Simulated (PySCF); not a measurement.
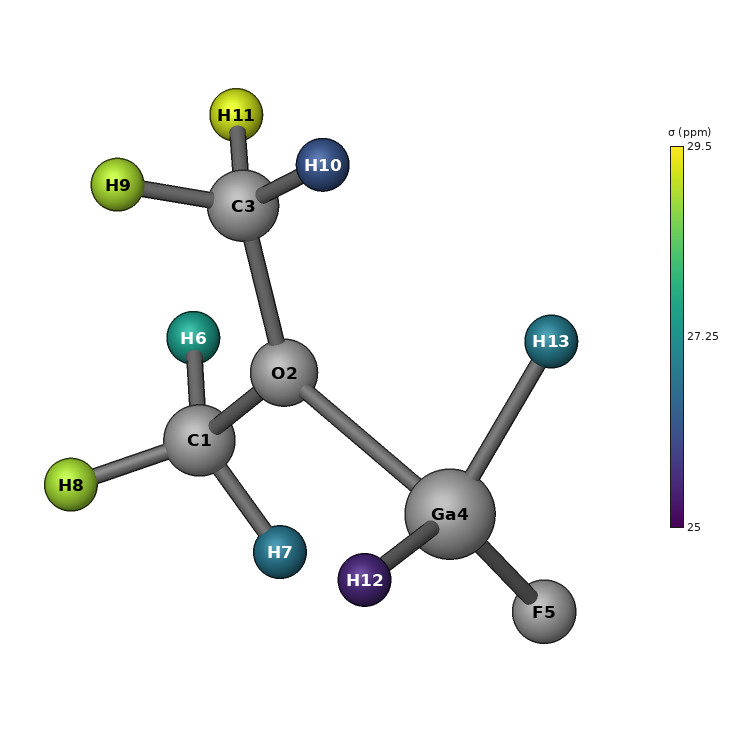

Atoms are coloured by their isotropic NMR shieldings (H only, the others grey). Geometry: a frame of a GFN2-xTB molecular-dynamics simulation, not a minimum. Properties computed with GIAO PBE0/pcSseg-1 NMR shielding, non-relativistic, gas phase (PySCF 2.14.0).

Give the isotropic NMR shieldings of the H atoms atom by atom.

```
atom  σ (ppm)
  H6    27.49
  H7    26.76
  H8    28.89
  H9    28.93
 H10    26.18
 H11    29.15
 H12    25.49
 H13    26.88
```

The PBE0/pcSseg-1 NMR shielding run behind this (13 atoms in its input) needed 38 s (wall time) on one thread (processor not recorded).
